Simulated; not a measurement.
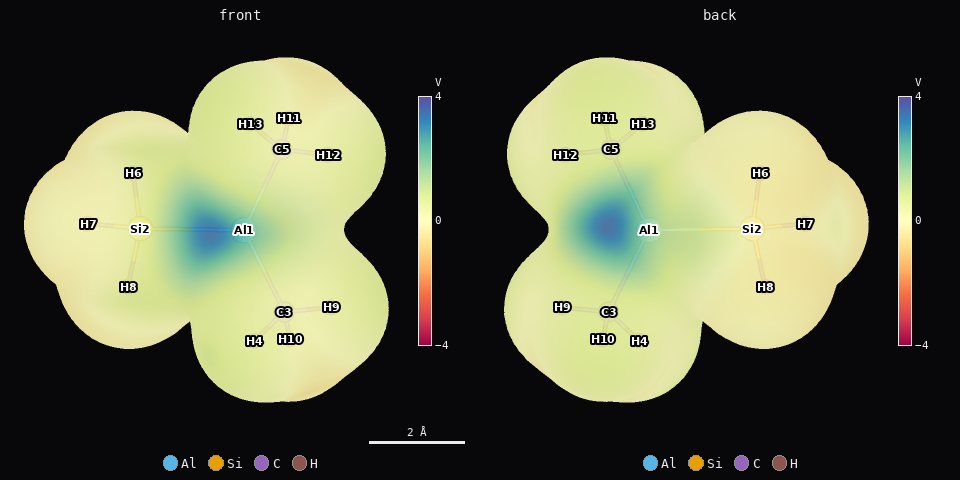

Figure. C$_{2}$H$_{9}$AlSi. The molecular electrostatic potential painted on the density surface at 0.002 e/bohr³, seen from the front and from behind; the colour scale runs from red (negative) to blue (positive).

The reactant side of a reaction path; geometry: PBE0-D4/def2-TZVP.

All numbers below come from RKS PBE0-D4/def2-TZVPP.

| atom | x (Å) | y (Å) | z (Å) |
| --- | --- | --- | --- |
| Al | -0.1389 | -0.0855 | -0.1651 |
| Si | 1.1663 | 0.8034 | 1.7303 |
| C | -0.4241 | -2.0158 | -0.2961 |
| H | 0.5344 | -2.5398 | -0.3846 |
| C | -0.8150 | 1.1719 | -1.5018 |
| H | 0.6705 | 2.1294 | 2.2054 |
| H | 2.5939 | 1.0102 | 1.3361 |
| H | 1.1856 | -0.1038 | 2.9156 |
| H | -1.0422 | -2.3034 | -1.1502 |
| H | -0.8974 | -2.4044 | 0.6120 |
| H | -1.4603 | 1.9252 | -1.0369 |
| H | -1.3826 | 0.6876 | -2.3003 |
| H | 0.0102 | 1.7251 | -1.9641 |

> Which sites attract a positive test charge, and which a negative one?

A positive charge is drawn to the negative regions and a negative charge to the positive ones. The most negative region (about −0.4 V, or −9 kcal/mol for a unit charge) lies over C3, the most positive (about +3.3 V, or +76 kcal/mol for a unit charge) over Al1.

A run of the PBE0-D4/def2-TZVPP calculation behind this (13 atoms in its input) needed 5 s of wall time on 4 threads of Arm Neoverse N1. The command was `dft run in.yaml --threads 4 --pin off --events-out ev --progress --plain --max-ram 9574MiB`. The host was shared, so the time is rough. The program was a development build.
